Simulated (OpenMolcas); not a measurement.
# Co²⁺ complex: multiconfigurational calculation

System: Co²⁺ with 4 ligands (Cl; tetrahedron, 2.27 Å), neutralised by 4 outer point charges of +0.5 e, whose field is part of the energies.
Method: state-averaged SS-CASPT2, IPEA shift 0.25, imaginary shift 0.1 hartree, closed shells 3s 3p of the metal and the valence shells of the ligands correlated, active space 7 electrons in the shell 3d, basis ANO-RCC-VTZP on the metal and ANO-RCC-VDZP on the ligands, DKH2 scalar Hamiltonian, spin-orbit coupling by RASSI with atomic mean-field integrals (OpenMolcas).

**Input**
```
&GATEWAY
Coord
5

Co 0.0 0.0 0.0
Cl 1.310585 1.310585 1.310585
Cl 1.310585 -1.310585 -1.310585
Cl -1.310585 1.310585 -1.310585
Cl -1.310585 -1.310585 1.310585
Basis=Co.ANO-RCC-VTZP,Cl.ANO-RCC-VDZP
Group=NoSym
NoMove
AngMom=0.0 0.0 0.0
AMFI
RICD
XField
4 Angstrom 0
2.696226 2.696226 2.696226 0.500000
2.696226 -2.696226 -2.696226 0.500000
-2.696226 2.696226 -2.696226 0.500000
-2.696226 -2.696226 2.696226 0.500000
&SEWARD
&RASSCF
FileOrb=start.orb
Symmetry=1
Spin=4
nActEl=7 0 0
Inactive=45
Ras2=5
CIRoot=10 10 1
SDav=10
CIMx=300
Iter=150 100
PrWF=0.3
OrbListing=Nothing
MaxOrb=0
LevShft=1.0
>>> COPY $Project.JobIph JOB001
&RASSCF
FileOrb=start.orb
Symmetry=1
Spin=2
nActEl=7 0 0
Inactive=45
Ras2=5
CIRoot=40 40 1
SDav=40
CIMx=300
Iter=150 100
PrWF=0.3
OrbListing=Nothing
MaxOrb=0
LevShft=1.0
>>> COPY $Project.JobIph JOB002
&RASSI
NrOfJobIphs=2 10 40
1 2 3 4 5 6 7 8 9 10
1 2 3 4 5 6 7 8 9 10 11 12 13 14 15 16 17 18 19 20 21 22 23 24 25 26 27
28 29 30 31 32 33 34 35 36 37 38 39 40
IphNames
JOB001
JOB002
EJob
SpinOrbit
DIPRint=1.0
SOCoupling=1000.0
Subsets=2
Property=9
'ANGMOM' 1 'ANGMOM' 2 'ANGMOM' 3 'MLTPL  1' 1 'MLTPL  1' 2 'MLTPL  1' 3
'AMFI' 1 'AMFI' 2 'AMFI' 3
SOProperty=3
'ANGMOM' 1 'ANGMOM' 2 'ANGMOM' 3
>>> COPY JOB001 $Project.JobIph
&CASPT2
Multistate=10 1 2 3 4 5 6 7 8 9 10
NoMult
Frozen=25
IPEA=0.25
Imaginary=0.1
MaxIter=60
WThr=0.0 0.3 0.05
PrWF=0.5
NoMix
>>> COPY JOB002 $Project.JobIph
&CASPT2
Multistate=40 1 2 3 4 5 6 7 8 9 10 11 12 13 14 15 16 17 18 19 20 21 22
23 24 25 26 27 28 29 30 31 32 33 34 35 36 37 38 39 40
NoMult
Frozen=25
IPEA=0.25
Imaginary=0.1
MaxIter=60
WThr=0.0 0.3 0.05
PrWF=0.5
NoMix
```

The file start.orb holds starting orbitals from an earlier step. A driver script formed the levels outside the program, from RASSI's spin-orbit matrix and the CASPT2 energies (for multi-state variants, the effective Hamiltonian), averaged over the components of each term or state. The log and the time are those of the CASPT2 step.

Hardware: 1 thread of Arm Neoverse V1, 24 GiB of memory available, shared host.

Launched with:
```bash
OMP_NUM_THREADS=1 MOLCAS_MEM=2457 MOLCAS_PROJECT=a pymolcas a.inp > a.log  # once for each step of the input, in one work folder
```

**Log (extracts)**
```
--- CASPT2 ---
Orbital specifications:
      -----------------------

      Symmetry species                           1
                                                 a
      Frozen orbitals                           25
      Inactive orbitals                         20
      Active orbitals                            5
      Secondary orbitals                        81
      Deleted orbitals                           0
      Number of basis functions                131
Type of calculation                        SS-CASPT2
      Fock operator                              state-specific
      IPEA shift                                 0.25
      Real shift                                 0.00
      Imaginary shift                            0.10
      The input orbitals will be transformed to quasi-canonical
Reference energy:       -3236.3588039957
      E2 (Non-variational):      -1.1903959859
      Shift correction:          -0.0014430748
      E2 (Variational):          -1.1918390607
      Total energy:           -3237.5506430563
      Residual norm:              0.0000005070
      Reference weight:           0.73695
      Contributions to the CASPT2 correlation energy
      Active & Virtual Only:         -0.1933067005
      One Inactive Excited:          -0.2812538617
      Two Inactive Excited:          -0.7158354236
Reference energy:       -3236.3477764511
      E2 (Non-variational):      -1.1880619348
      Shift correction:          -0.0014433436
      E2 (Variational):          -1.1895052784
      Total energy:           -3237.5372817295
      Residual norm:              0.0000007198
      Reference weight:           0.73733
      Contributions to the CASPT2 correlation energy
      Active & Virtual Only:         -0.1930897819
      One Inactive Excited:          -0.2804165656
      Two Inactive Excited:          -0.7145555873
::    CASPT2 Root  1     Total energy:  -3237.55064306
::    CASPT2 Root  2     Total energy:  -3237.53728173
::    CASPT2 Root  3     Total energy:  -3237.53733764
::    CASPT2 Root  4     Total energy:  -3237.53708303
::    CASPT2 Root  5     Total energy:  -3237.53095012
::    CASPT2 Root  6     Total energy:  -3237.53043563
::    CASPT2 Root  7     Total energy:  -3237.53060429
::    CASPT2 Root  8     Total energy:  -3237.47541268
::    CASPT2 Root  9     Total energy:  -3237.47549735
::    CASPT2 Root 10     Total energy:  -3237.47631036
--- CASPT2 ---
Orbital specifications:
      -----------------------

      Symmetry species                           1
                                                 a
      Frozen orbitals                           25
      Inactive orbitals                         20
      Active orbitals                            5
      Secondary orbitals                        81
      Deleted orbitals                           0
      Number of basis functions                131
Type of calculation                        SS-CASPT2
      Fock operator                              state-specific
      IPEA shift                                 0.25
      Real shift                                 0.00
      Imaginary shift                            0.10
      The input orbitals will be transformed to quasi-canonical
Reference energy:       -3236.2696804685
      E2 (Non-variational):      -1.2125270168
      Shift correction:          -0.0017524807
      E2 (Variational):          -1.2142794975
      Total energy:           -3237.4839599660
      Residual norm:              0.0000003466
      Reference weight:           0.72975
      Contributions to the CASPT2 correlation energy
      Active & Virtual Only:         -0.1990161289
      One Inactive Excited:          -0.2936973361
      Two Inactive Excited:          -0.7198135518
Reference energy:       -3236.2696804685
      E2 (Non-variational):      -1.2121858694
      Shift correction:          -0.0017303645
      E2 (Variational):          -1.2139162339
      Total energy:           -3237.4835967024
      Residual norm:              0.0000002628
      Reference weight:           0.72986
      Contributions to the CASPT2 correlation energy
      Active & Virtual Only:         -0.1989457241
      One Inactive Excited:          -0.2934172095
      Two Inactive Excited:          -0.7198229357
::    CASPT2 Root  1     Total energy:  -3237.48395997
::    CASPT2 Root  2     Total energy:  -3237.48359670
::    CASPT2 Root  3     Total energy:  -3237.48299007
::    CASPT2 Root  4     Total energy:  -3237.48299470
::    CASPT2 Root  5     Total energy:  -3237.48289929
::    CASPT2 Root  6     Total energy:  -3237.48128956
::    CASPT2 Root  7     Total energy:  -3237.47533862
::    CASPT2 Root  8     Total energy:  -3237.47531473
::    CASPT2 Root  9     Total energy:  -3237.47532413
::    CASPT2 Root 10     Total energy:  -3237.46324446
::    CASPT2 Root 11     Total energy:  -3237.46320698
::    CASPT2 Root 12     Total energy:  -3237.46220317
::    CASPT2 Root 13     Total energy:  -3237.45934234
::    CASPT2 Root 14     Total energy:  -3237.45933885
::    CASPT2 Root 15     Total energy:  -3237.45945166
::    CASPT2 Root 16     Total energy:  -3237.45346512
::    CASPT2 Root 17     Total energy:  -3237.45252566
::    CASPT2 Root 18     Total energy:  -3237.44719479
::    CASPT2 Root 19     Total energy:  -3237.44714014
::    CASPT2 Root 20     Total energy:  -3237.44879359
::    CASPT2 Root 21     Total energy:  -3237.44587886
::    CASPT2 Root 22     Total energy:  -3237.44534311
::    CASPT2 Root 23     Total energy:  -3237.44545975
::    CASPT2 Root 24     Total energy:  -3237.44158492
::    CASPT2 Root 25     Total energy:  -3237.44214155
::    CASPT2 Root 26     Total energy:  -3237.44076151
::    CASPT2 Root 27     Total energy:  -3237.42573757
::    CASPT2 Root 28     Total energy:  -3237.42551533
::    CASPT2 Root 29     Total energy:  -3237.39767616
::    CASPT2 Root 30     Total energy:  -3237.39358671
```

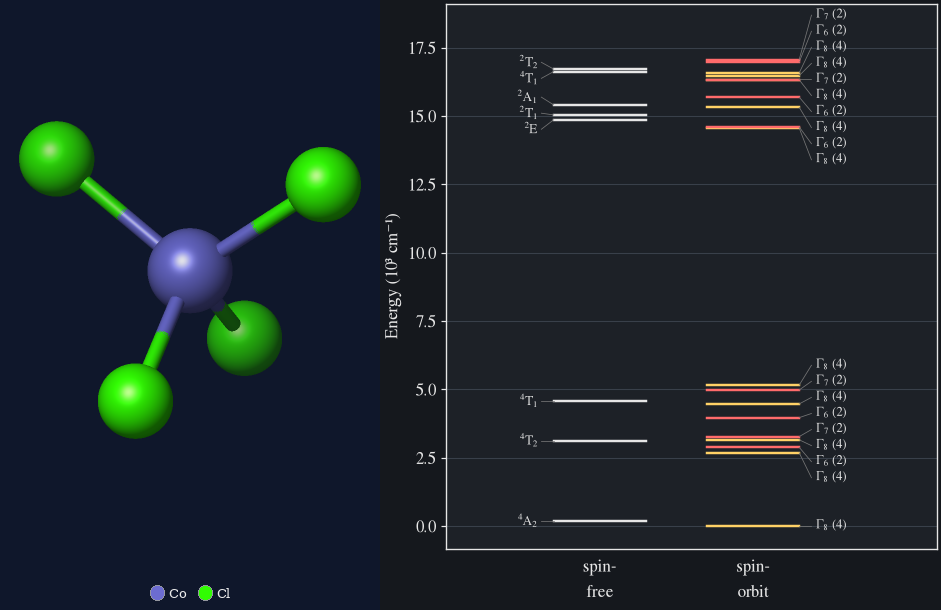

Co²⁺ (3d⁷) with 4 ligands, Cl⁻, at 2.27 Å (arrangement: tetrahedron, Td), neutralised by outer point charges of +0.5 e, and its levels. Labels give the representation in O, Td, D4 or D3 as the site allows (double group for half-integer spin) where it could be assigned and, in brackets, the degeneracy; spin-free states, where drawn, share the zero of the spin-orbit levels. The ground level is Γ₈, 4-fold degenerate, 100 % from states of spin multiplicity 4. The next level lies at 2,680 cm⁻¹ (Γ₈). The lowest spin-free state is ⁴A₂, from the free-ion F term; of the same spin there follow at 2,940 cm⁻¹ (⁴T₂), 4,390 cm⁻¹ (⁴T₁) and 16,400 cm⁻¹ (⁴T₁) above it.

**Summary**

```
                                 quantity                                                     value
                                  outcome  converged; degenerate states are split by up to 363 cm⁻¹
      energy of the lowest spin-free term                                       −3237.55064 hartree
    energy of the lowest spin-orbit level                                       −3237.55147 hartree
                CASPT2 correlation energy                                           −1.1918 hartree
largest spread among components of a term                                                362.9 cm⁻¹
                  lowest reference weight                                                     0.707
                                wall time                                                   6.3 min
                              peak memory                                                  0.29 GiB
```

**Notes**

The components of ²T1, which symmetry makes degenerate, are split by 363 cm⁻¹ in CASPT2, and those of 11 more by over 50 cm⁻¹. This is an artefact; the levels of such states rest on averages and are uncertain by about as much. To bear in mind: with a single d shell and no ligand orbitals active, the ligand field and the g values of a late 3d ion can be well off; distances are set from ionic radii, not optimised.
